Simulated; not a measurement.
**Molecular dynamics of TaH₄ClO₃F₂ (part 1 of 5)**

The run: molecular dynamics of TaH₄ClO₃F₂. Method and program: RKS PBE0-D4/def2-SVP.

It belongs to a series of runs on one base structure; here: dynamics from the highest image of the converged band.

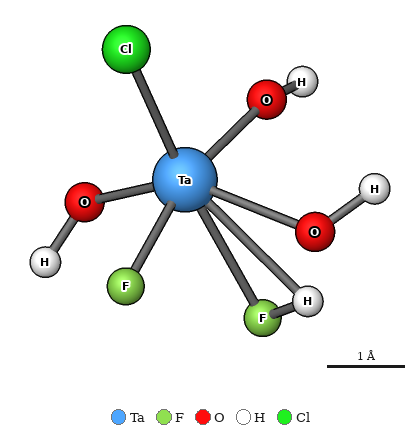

Fig. 1: The starting structure (ball-and-stick view, seen at a tilt). Sticks mark near contacts. Bond lengths as drawn: Cl–Ta 2.30 Å, F–H 1.04 Å, F–Ta 1.90 to 2.29 Å, H–O 0.96 Å, H–Ta 2.27 Å and O–Ta 1.88 to 2.05 Å.

Input:
```yaml
crystal:
  periodic: [false, false, false]
  atoms:
    - { symbol: Ta, position_ang: [-0.331845, 0.402853, -0.223935] }
    - { symbol: F, position_ang: [1.772469, -0.493555, -0.106745] }
    - { symbol: F, position_ang: [0.109709, 0.797211, 1.576349] }
    - { symbol: O, position_ang: [-0.307217, -0.07393, -2.046849] }
    - { symbol: H, position_ang: [-0.106161, -0.608547, -2.815364] }
    - { symbol: Cl, position_ang: [-2.222117, 1.713159, -0.295848] }
    - { symbol: O, position_ang: [-0.881505, -1.307797, 0.344029] }
    - { symbol: H, position_ang: [-0.622838, -1.823763, 1.114483] }
    - { symbol: O, position_ang: [1.240203, 1.666077, -0.585737] }
    - { symbol: H, position_ang: [1.341118, 2.017507, -1.478357] }
    - { symbol: H, position_ang: [1.936885, 0.506785, -0.329326] }
basis:
  gaussian: { orbitals: def2-SVP }
hamiltonian:
  xc: pbe0
  dispersion: d4
md:
  timestep: 0.5
  n_steps: 200
  ensemble: nve
  temperature: 300.0
  initial_velocities: maxwell_boltzmann
  seed: 7886
```

Hardware: 4 threads of Arm Neoverse V2, 24 GiB of memory available, shared host.

Run as:
```bash
dft run input.yaml --threads 4 --pin off --max-ram 5120MiB --backend cpu --events-out ev --progress --plain --runs-dir out
```

Output:
```
Engine: dft, aarch64-unknown-linux-gnu
Functional definition: PBE0
  parameter a = 0.25
  parameter kappa = 0.804
  parameter beta = 0.06672455060314922
  exchange = (1 - a)*pbe_x(kappa = kappa, mu = beta*pi^2/3) + a*exact_x
  correlation = pbe_c(beta = beta)
1433 factors; integrals over basis functions are off by at most 2.9e-4 eV
mean field evaluation 1: about -25679.1975 eV, gradient 9.0e1 eV
mean field evaluation 2: about -25602.6726 eV, gradient 2.2e2 eV
mean field evaluation 4: about -25693.0798 eV, gradient 1.3e1 eV
mean field evaluation 8: about -25693.4643 eV, gradient 3.4e-1 eV
mean field evaluation 16: about -25693.4646 eV, gradient 1.2e-4 eV
mean field -25693.46458347 eV, -944.2174077867 hartree, gradient 5.4e-5 eV, S^2 0.000000; 0 other end points of the search recorded, 0 dependent functions left out
the calculation of the forces begins
reference -25693.46463607 eV, -944.2174097199 hartree; 38, 38 occupied and 102, 102 virtual orbitals, 1433 factors
md step     0: t =     0.00 fs  T =   300.0 K  F+E_penalty+E_count = -25693.67739404 eV  E_kin = 0.349002 eV  conserved = -25693.32839205 eV  (30 SCF iters)
these checks for a lower state are left out or cut short: starts, cluster_reference, orbital_swaps, neighbouring_geometries, increment
1433 factors; integrals over basis functions are off by at most 2.9e-4 eV
mean field -25693.45594572 eV, -944.2170903554 hartree, gradient 1.1e-5 eV, S^2 0.000000; 0 other end points of the search recorded, 0 dependent functions left out
the calculation of the forces begins
reference -25693.45599838 eV, -944.2170922905 hartree; 38, 38 occupied and 102, 102 virtual orbitals, 1433 factors
md step     1: t =     0.50 fs  T =   292.9 K  F+E_penalty+E_count = -25693.66889011 eV  E_kin = 0.340725 eV  conserved = -25693.32816554 eV  (34 SCF iters, 3 dispersion substeps)
[... from here on the SCF iterations and repeated set-up lines of each step are left out, up to the last step ...]
md step     2: t =     1.00 fs  T =   274.7 K  F+E_penalty+E_count = -25693.64699152 eV  E_kin = 0.319524 eV  conserved = -25693.32746713 eV  (34 SCF iters, 3 dispersion substeps)
md step     3: t =     1.50 fs  T =   254.3 K  F+E_penalty+E_count = -25693.62253043 eV  E_kin = 0.295851 eV  conserved = -25693.32667972 eV  (35 SCF iters, 3 dispersion substeps)
md step     4: t =     2.00 fs  T =   241.7 K  F+E_penalty+E_count = -25693.60746517 eV  E_kin = 0.281130 eV  conserved = -25693.32633522 eV  (34 SCF iters, 3 dispersion substeps)
md step     5: t =     2.50 fs  T =   241.0 K  F+E_penalty+E_count = -25693.60699320 eV  E_kin = 0.280333 eV  conserved = -25693.32666033 eV  (34 SCF iters, 3 dispersion substeps)
md step     6: t =     3.00 fs  T =   248.3 K  F+E_penalty+E_count = -25693.61623011 eV  E_kin = 0.288868 eV  conserved = -25693.32736185 eV  (34 SCF iters, 3 dispersion substeps)
md step     7: t =     3.50 fs  T =   254.9 K  F+E_penalty+E_count = -25693.62446085 eV  E_kin = 0.296539 eV  conserved = -25693.32792235 eV  (34 SCF iters, 3 dispersion substeps)
md step     8: t =     4.00 fs  T =   253.4 K  F+E_penalty+E_count = -25693.62283696 eV  E_kin = 0.294807 eV  conserved = -25693.32802971 eV  (34 SCF iters, 3 dispersion substeps)
md step     9: t =     4.50 fs  T =   242.0 K  F+E_penalty+E_count = -25693.60929023 eV  E_kin = 0.281579 eV  conserved = -25693.32771080 eV  (34 SCF iters, 3 dispersion substeps)
md step    10: t =     5.00 fs  T =   224.5 K  F+E_penalty+E_count = -25693.58841375 eV  E_kin = 0.261222 eV  conserved = -25693.32719203 eV  (34 SCF iters, 3 dispersion substeps)
md step    11: t =     5.50 fs  T =   207.5 K  F+E_penalty+E_count = -25693.56811458 eV  E_kin = 0.241391 eV  conserved = -25693.32672407 eV  (34 SCF iters, 3 dispersion substeps)
md step    12: t =     6.00 fs  T =   197.0 K  F+E_penalty+E_count = -25693.55567161 eV  E_kin = 0.229183 eV  conserved = -25693.32648871 eV  (34 SCF iters, 3 dispersion substeps)
md step    13: t =     6.50 fs  T =   196.2 K  F+E_penalty+E_count = -25693.55477477 eV  E_kin = 0.228203 eV  conserved = -25693.32657160 eV  (34 SCF iters, 3 dispersion substeps)
md step    14: t =     7.00 fs  T =   203.9 K  F+E_penalty+E_count = -25693.56410754 eV  E_kin = 0.237151 eV  conserved = -25693.32695679 eV  (34 SCF iters, 3 dispersion substeps)
md step    15: t =     7.50 fs  T =   215.0 K  F+E_penalty+E_count = -25693.57762868 eV  E_kin = 0.250108 eV  conserved = -25693.32752031 eV  (34 SCF iters, 3 dispersion substeps)
md step    16: t =     8.00 fs  T =   222.3 K  F+E_penalty+E_count = -25693.58662866 eV  E_kin = 0.258595 eV  conserved = -25693.32803411 eV  (34 SCF iters, 3 dispersion substeps)
md step    17: t =     8.50 fs  T =   219.3 K  F+E_penalty+E_count = -25693.58339041 eV  E_kin = 0.255170 eV  conserved = -25693.32822052 eV  (32 SCF iters, 3 dispersion substeps)
md step    18: t =     9.00 fs  T =   204.2 K  F+E_penalty+E_count = -25693.56545784 eV  E_kin = 0.237561 eV  conserved = -25693.32789711 eV  (34 SCF iters, 3 dispersion substeps)
md step    19: t =     9.50 fs  T =   181.4 K  F+E_penalty+E_count = -25693.53819614 eV  E_kin = 0.211021 eV  conserved = -25693.32717514 eV  (34 SCF iters, 3 dispersion substeps)
md step    20: t =    10.00 fs  T =   160.2 K  F+E_penalty+E_count = -25693.51282590 eV  E_kin = 0.186326 eV  conserved = -25693.32650035 eV  (33 SCF iters, 3 dispersion substeps)
md step    21: t =    10.50 fs  T =   148.9 K  F+E_penalty+E_count = -25693.49962941 eV  E_kin = 0.173277 eV  conserved = -25693.32635288 eV  (33 SCF iters, 3 dispersion substeps)
md step    22: t =    11.00 fs  T =   149.6 K  F+E_penalty+E_count = -25693.50087842 eV  E_kin = 0.174066 eV  conserved = -25693.32681254 eV  (33 SCF iters, 3 dispersion substeps)
md step    23: t =    11.50 fs  T =   156.6 K  F+E_penalty+E_count = -25693.50963823 eV  E_kin = 0.182142 eV  conserved = -25693.32749655 eV  (33 SCF iters, 3 dispersion substeps)
md step    24: t =    12.00 fs  T =   161.1 K  F+E_penalty+E_count = -25693.51535535 eV  E_kin = 0.187423 eV  conserved = -25693.32793272 eV  (33 SCF iters, 3 dispersion substeps)
md step    25: t =    12.50 fs  T =   157.4 K  F+E_penalty+E_count = -25693.51097417 eV  E_kin = 0.183061 eV  conserved = -25693.32791308 eV  (33 SCF iters, 3 dispersion substeps)
md step    26: t =    13.00 fs  T =   145.1 K  F+E_penalty+E_count = -25693.49635147 eV  E_kin = 0.168823 eV  conserved = -25693.32752838 eV  (33 SCF iters, 3 dispersion substeps)
md step    27: t =    13.50 fs  T =   129.0 K  F+E_penalty+E_count = -25693.47712566 eV  E_kin = 0.150114 eV  conserved = -25693.32701176 eV  (34 SCF iters, 3 dispersion substeps)
md step    28: t =    14.00 fs  T =   115.7 K  F+E_penalty+E_count = -25693.46119937 eV  E_kin = 0.134607 eV  conserved = -25693.32659246 eV  (34 SCF iters, 3 dispersion substeps)
md step    29: t =    14.50 fs  T =   110.6 K  F+E_penalty+E_count = -25693.45509715 eV  E_kin = 0.128670 eV  conserved = -25693.32642742 eV  (33 SCF iters, 3 dispersion substeps)
md step    30: t =    15.00 fs  T =   115.9 K  F+E_penalty+E_count = -25693.46139589 eV  E_kin = 0.134814 eV  conserved = -25693.32658196 eV  (34 SCF iters, 3 dispersion substeps)
md step    31: t =    15.50 fs  T =   129.5 K  F+E_penalty+E_count = -25693.47765426 eV  E_kin = 0.150634 eV  conserved = -25693.32702022 eV  (33 SCF iters, 3 dispersion substeps)
md step    32: t =    16.00 fs  T =   145.6 K  F+E_penalty+E_count = -25693.49702474 eV  E_kin = 0.169427 eV  conserved = -25693.32759822 eV  (34 SCF iters, 3 dispersion substeps)
md step    33: t =    16.50 fs  T =   156.9 K  F+E_penalty+E_count = -25693.51063699 eV  E_kin = 0.182566 eV  conserved = -25693.32807116 eV  (34 SCF iters, 3 dispersion substeps)
md step    34: t =    17.00 fs  T =   157.6 K  F+E_penalty+E_count = -25693.51148055 eV  E_kin = 0.183312 eV  conserved = -25693.32816887 eV  (34 SCF iters, 3 dispersion substeps)
md step    35: t =    17.50 fs  T =   146.8 K  F+E_penalty+E_count = -25693.49849224 eV  E_kin = 0.170730 eV  conserved = -25693.32776235 eV  (34 SCF iters, 3 dispersion substeps)
md step    36: t =    18.00 fs  T =   130.0 K  F+E_penalty+E_count = -25693.47826763 eV  E_kin = 0.151224 eV  conserved = -25693.32704403 eV  (35 SCF iters, 3 dispersion substeps)
md step    37: t =    18.50 fs  T =   116.4 K  F+E_penalty+E_count = -25693.46190611 eV  E_kin = 0.135414 eV  conserved = -25693.32649191 eV  (30 SCF iters, 3 dispersion substeps)
md step    38: t =    19.00 fs  T =   112.9 K  F+E_penalty+E_count = -25693.45781492 eV  E_kin = 0.131310 eV  conserved = -25693.32650497 eV  (34 SCF iters, 3 dispersion substeps)
md step    39: t =    19.50 fs  T =   119.3 K  F+E_penalty+E_count = -25693.46583232 eV  E_kin = 0.138794 eV  conserved = -25693.32703841 eV  (34 SCF iters, 3 dispersion substeps)
md step    40: t =    20.00 fs  T =   129.1 K  F+E_penalty+E_count = -25693.47784096 eV  E_kin = 0.150171 eV  conserved = -25693.32767024 eV  (34 SCF iters, 3 dispersion substeps)
md step    41: t =    20.50 fs  T =   134.1 K  F+E_penalty+E_count = -25693.48397726 eV  E_kin = 0.155983 eV  conserved = -25693.32799391 eV  (34 SCF iters, 3 dispersion substeps)
md step    42: t =    21.00 fs  T =   129.8 K  F+E_penalty+E_count = -25693.47884991 eV  E_kin = 0.150967 eV  conserved = -25693.32788321 eV  (34 SCF iters, 3 dispersion substeps)
md step    43: t =    21.50 fs  T =   117.1 K  F+E_penalty+E_count = -25693.46373513 eV  E_kin = 0.136272 eV  conserved = -25693.32746321 eV  (34 SCF iters, 3 dispersion substeps)
md step    44: t =    22.00 fs  T =   101.4 K  F+E_penalty+E_count = -25693.44487291 eV  E_kin = 0.117916 eV  conserved = -25693.32695730 eV  (34 SCF iters, 3 dispersion substeps)
md step    45: t =    22.50 fs  T =    88.9 K  F+E_penalty+E_count = -25693.43003955 eV  E_kin = 0.103468 eV  conserved = -25693.32657143 eV  (34 SCF iters, 3 dispersion substeps)
md step    46: t =    23.00 fs  T =    84.9 K  F+E_penalty+E_count = -25693.42524659 eV  E_kin = 0.098803 eV  conserved = -25693.32644354 eV  (34 SCF iters, 3 dispersion substeps)
md step    47: t =    23.50 fs  T =    91.0 K  F+E_penalty+E_count = -25693.43248338 eV  E_kin = 0.105857 eV  conserved = -25693.32662592 eV  (34 SCF iters, 3 dispersion substeps)
md step    48: t =    24.00 fs  T =   104.7 K  F+E_penalty+E_count = -25693.44887575 eV  E_kin = 0.121804 eV  conserved = -25693.32707173 eV  (34 SCF iters, 3 dispersion substeps)
md step    49: t =    24.50 fs  T =   120.2 K  F+E_penalty+E_count = -25693.46749376 eV  E_kin = 0.139870 eV  conserved = -25693.32762359 eV  (34 SCF iters, 3 dispersion substeps)
md step    50: t =    25.00 fs  T =   130.6 K  F+E_penalty+E_count = -25693.47992724 eV  E_kin = 0.151897 eV  conserved = -25693.32803047 eV  (34 SCF iters, 3 dispersion substeps)
md step    51: t =    25.50 fs  T =   130.8 K  F+E_penalty+E_count = -25693.48023111 eV  E_kin = 0.152191 eV  conserved = -25693.32803963 eV  (35 SCF iters, 3 dispersion substeps)
md step    52: t =    26.00 fs  T =   121.3 K  F+E_penalty+E_count = -25693.46868913 eV  E_kin = 0.141111 eV  conserved = -25693.32757794 eV  (35 SCF iters, 3 dispersion substeps)
md step    53: t =    26.50 fs  T =   108.1 K  F+E_penalty+E_count = -25693.45266686 eV  E_kin = 0.125765 eV  conserved = -25693.32690177 eV  (34 SCF iters, 3 dispersion substeps)
md step    54: t =    27.00 fs  T =    99.8 K  F+E_penalty+E_count = -25693.44255326 eV  E_kin = 0.116066 eV  conserved = -25693.32648712 eV  (34 SCF iters, 3 dispersion substeps)
md step    55: t =    27.50 fs  T =   101.5 K  F+E_penalty+E_count = -25693.44466304 eV  E_kin = 0.118027 eV  conserved = -25693.32663642 eV  (31 SCF iters, 3 dispersion substeps)
md step    56: t =    28.00 fs  T =   111.4 K  F+E_penalty+E_count = -25693.45678672 eV  E_kin = 0.129583 eV  conserved = -25693.32720362 eV  (35 SCF iters, 3 dispersion substeps)
md step    57: t =    28.50 fs  T =   122.5 K  F+E_penalty+E_count = -25693.47027612 eV  E_kin = 0.142513 eV  conserved = -25693.32776305 eV  (34 SCF iters, 3 dispersion substeps)
md step    58: t =    29.00 fs  T =   127.5 K  F+E_penalty+E_count = -25693.47634742 eV  E_kin = 0.148364 eV  conserved = -25693.32798357 eV  (35 SCF iters, 3 dispersion substeps)
md step    59: t =    29.50 fs  T =   123.3 K  F+E_penalty+E_count = -25693.47123054 eV  E_kin = 0.143426 eV  conserved = -25693.32780462 eV  (35 SCF iters, 3 dispersion substeps)
md step    60: t =    30.00 fs  T =   111.7 K  F+E_penalty+E_count = -25693.45735215 eV  E_kin = 0.129985 eV  conserved = -25693.32736750 eV  (36 SCF iters, 3 dispersion substeps)
md step    61: t =    30.50 fs  T =    98.4 K  F+E_penalty+E_count = -25693.44131765 eV  E_kin = 0.114438 eV  conserved = -25693.32687978 eV  (35 SCF iters, 3 dispersion substeps)
md step    62: t =    31.00 fs  T =    89.5 K  F+E_penalty+E_count = -25693.43068107 eV  E_kin = 0.104155 eV  conserved = -25693.32652657 eV  (36 SCF iters, 3 dispersion substeps)
md step    63: t =    31.50 fs  T =    89.9 K  F+E_penalty+E_count = -25693.43096048 eV  E_kin = 0.104529 eV  conserved = -25693.32643174 eV  (35 SCF iters, 3 dispersion substeps)
md step    64: t =    32.00 fs  T =   100.6 K  F+E_penalty+E_count = -25693.44362099 eV  E_kin = 0.116983 eV  conserved = -25693.32663795 eV  (35 SCF iters, 3 dispersion substeps)
md step    65: t =    32.50 fs  T =   118.9 K  F+E_penalty+E_count = -25693.46541048 eV  E_kin = 0.138323 eV  conserved = -25693.32708732 eV  (36 SCF iters, 3 dispersion substeps)
md step    66: t =    33.00 fs  T =   139.0 K  F+E_penalty+E_count = -25693.48935807 eV  E_kin = 0.161750 eV  conserved = -25693.32760764 eV  (36 SCF iters, 3 dispersion substeps)
md step    67: t =    33.50 fs  T =   154.4 K  F+E_penalty+E_count = -25693.50756541 eV  E_kin = 0.179624 eV  conserved = -25693.32794092 eV  (36 SCF iters, 3 dispersion substeps)
md step    68: t =    34.00 fs  T =   161.1 K  F+E_penalty+E_count = -25693.51521854 eV  E_kin = 0.187362 eV  conserved = -25693.32785641 eV  (36 SCF iters, 3 dispersion substeps)
md step    69: t =    34.50 fs  T =   160.4 K  F+E_penalty+E_count = -25693.51395420 eV  E_kin = 0.186608 eV  conserved = -25693.32734600 eV  (36 SCF iters, 3 dispersion substeps)
md step    70: t =    35.00 fs  T =   159.0 K  F+E_penalty+E_count = -25693.51173846 eV  E_kin = 0.185007 eV  conserved = -25693.32673113 eV  (35 SCF iters, 3 dispersion substeps)
md step    71: t =    35.50 fs  T =   164.6 K  F+E_penalty+E_count = -25693.51791816 eV  E_kin = 0.191447 eV  conserved = -25693.32647095 eV  (36 SCF iters, 3 dispersion substeps)
md step    72: t =    36.00 fs  T =   180.2 K  F+E_penalty+E_count = -25693.53644182 eV  E_kin = 0.209684 eV  conserved = -25693.32675736 eV  (36 SCF iters, 3 dispersion substeps)
md step    73: t =    36.50 fs  T =   202.6 K  F+E_penalty+E_count = -25693.56302374 eV  E_kin = 0.235674 eV  conserved = -25693.32734931 eV  (32 SCF iters, 3 dispersion substeps)
md step    74: t =    37.00 fs  T =   224.2 K  F+E_penalty+E_count = -25693.58860987 eV  E_kin = 0.260777 eV  conserved = -25693.32783320 eV  (36 SCF iters, 3 dispersion substeps)
md step    75: t =    37.50 fs  T =   238.6 K  F+E_penalty+E_count = -25693.60554765 eV  E_kin = 0.277590 eV  conserved = -25693.32795813 eV  (35 SCF iters, 3 dispersion substeps)
md step    76: t =    38.00 fs  T =   244.0 K  F+E_penalty+E_count = -25693.61156917 eV  E_kin = 0.283842 eV  conserved = -25693.32772685 eV  (35 SCF iters, 3 dispersion substeps)
md step    77: t =    38.50 fs  T =   243.0 K  F+E_penalty+E_count = -25693.60998647 eV  E_kin = 0.282691 eV  conserved = -25693.32729526 eV  (35 SCF iters, 3 dispersion substeps)
md step    78: t =    39.00 fs  T =   241.1 K  F+E_penalty+E_count = -25693.60738516 eV  E_kin = 0.280528 eV  conserved = -25693.32685689 eV  (35 SCF iters, 3 dispersion substeps)
md step    79: t =    39.50 fs  T =   244.1 K  F+E_penalty+E_count = -25693.61057539 eV  E_kin = 0.283997 eV  conserved = -25693.32657801 eV  (35 SCF iters, 3 dispersion substeps)
md step    80: t =    40.00 fs  T =   255.6 K  F+E_penalty+E_count = -25693.62390629 eV  E_kin = 0.297339 eV  conserved = -25693.32656733 eV  (35 SCF iters, 3 dispersion substeps)
md step    81: t =    40.50 fs  T =   275.6 K  F+E_penalty+E_count = -25693.64751823 eV  E_kin = 0.320666 eV  conserved = -25693.32685221 eV  (35 SCF iters, 3 dispersion substeps)
md step    82: t =    41.00 fs  T =   300.5 K  F+E_penalty+E_count = -25693.67695783 eV  E_kin = 0.349606 eV  conserved = -25693.32735188 eV  (36 SCF iters, 3 dispersion substeps)
md step    83: t =    41.50 fs  T =   323.8 K  F+E_penalty+E_count = -25693.70455280 eV  E_kin = 0.376687 eV  conserved = -25693.32786537 eV  (35 SCF iters, 3 dispersion substeps)
md step    84: t =    42.00 fs  T =   339.1 K  F+E_penalty+E_count = -25693.72263354 eV  E_kin = 0.394515 eV  conserved = -25693.32811832 eV  (35 SCF iters, 3 dispersion substeps)
md step    85: t =    42.50 fs  T =   343.7 K  F+E_penalty+E_count = -25693.72772685 eV  E_kin = 0.399814 eV  conserved = -25693.32791265 eV  (35 SCF iters, 3 dispersion substeps)
md step    86: t =    43.00 fs  T =   340.4 K  F+E_penalty+E_count = -25693.72337675 eV  E_kin = 0.396052 eV  conserved = -25693.32732511 eV  (36 SCF iters, 3 dispersion substeps)
md step    87: t =    43.50 fs  T =   337.0 K  F+E_penalty+E_count = -25693.71875824 eV  E_kin = 0.392014 eV  conserved = -25693.32674379 eV  (36 SCF iters, 3 dispersion substeps)
md step    88: t =    44.00 fs  T =   340.6 K  F+E_penalty+E_count = -25693.72282238 eV  E_kin = 0.396244 eV  conserved = -25693.32657824 eV  (35 SCF iters, 3 dispersion substeps)
md step    89: t =    44.50 fs  T =   353.6 K  F+E_penalty+E_count = -25693.73826794 eV  E_kin = 0.411378 eV  conserved = -25693.32689022 eV  (35 SCF iters, 3 dispersion substeps)
md step    90: t =    45.00 fs  T =   372.3 K  F+E_penalty+E_count = -25693.76054319 eV  E_kin = 0.433157 eV  conserved = -25693.32738667 eV  (35 SCF iters, 3 dispersion substeps)
md step    91: t =    45.50 fs  T =   390.5 K  F+E_penalty+E_count = -25693.78205052 eV  E_kin = 0.454309 eV  conserved = -25693.32774152 eV  (35 SCF iters, 3 dispersion substeps)
md step    92: t =    46.00 fs  T =   403.4 K  F+E_penalty+E_count = -25693.79710326 eV  E_kin = 0.469284 eV  conserved = -25693.32781964 eV  (32 SCF iters, 3 dispersion substeps)
md step    93: t =    46.50 fs  T =   409.6 K  F+E_penalty+E_count = -25693.80421408 eV  E_kin = 0.476554 eV  conserved = -25693.32765973 eV  (35 SCF iters, 3 dispersion substeps)
md step    94: t =    47.00 fs  T =   411.2 K  F+E_penalty+E_count = -25693.80569208 eV  E_kin = 0.478321 eV  conserved = -25693.32737095 eV  (35 SCF iters, 3 dispersion substeps)
md step    95: t =    47.50 fs  T =   411.7 K  F+E_penalty+E_count = -25693.80596595 eV  E_kin = 0.478890 eV  conserved = -25693.32707617 eV  (36 SCF iters, 3 dispersion substeps)
md step    96: t =    48.00 fs  T =   414.9 K  F+E_penalty+E_count = -25693.80959302 eV  E_kin = 0.482702 eV  conserved = -25693.32689142 eV  (35 SCF iters, 3 dispersion substeps)
md step    97: t =    48.50 fs  T =   423.3 K  F+E_penalty+E_count = -25693.81938338 eV  E_kin = 0.492480 eV  conserved = -25693.32690380 eV  (34 SCF iters, 3 dispersion substeps)
md step    98: t =    49.00 fs  T =   436.6 K  F+E_penalty+E_count = -25693.83504737 eV  E_kin = 0.507914 eV  conserved = -25693.32713344 eV  (34 SCF iters, 3 dispersion substeps)
md step    99: t =    49.50 fs  T =   451.7 K  F+E_penalty+E_count = -25693.85296525 eV  E_kin = 0.525472 eV  conserved = -25693.32749366 eV  (34 SCF iters, 3 dispersion substeps)
md step   100: t =    50.00 fs  T =   464.1 K  F+E_penalty+E_count = -25693.86764869 eV  E_kin = 0.539863 eV  conserved = -25693.32778531 eV  (34 SCF iters, 3 dispersion substeps)
md step   101: t =    50.50 fs  T =   470.3 K  F+E_penalty+E_count = -25693.87485845 eV  E_kin = 0.547079 eV  conserved = -25693.32777920 eV  (35 SCF iters, 3 dispersion substeps)
md step   102: t =    51.00 fs  T =   470.7 K  F+E_penalty+E_count = -25693.87499368 eV  E_kin = 0.547594 eV  conserved = -25693.32740000 eV  (35 SCF iters, 3 dispersion substeps)
```

The PBE0-D4/def2-SVP dynamics run behind this (11 atoms in its input) took 9.6 min (wall time) on 4 threads of Arm Neoverse V2. The machine was shared, and the program was a development build.
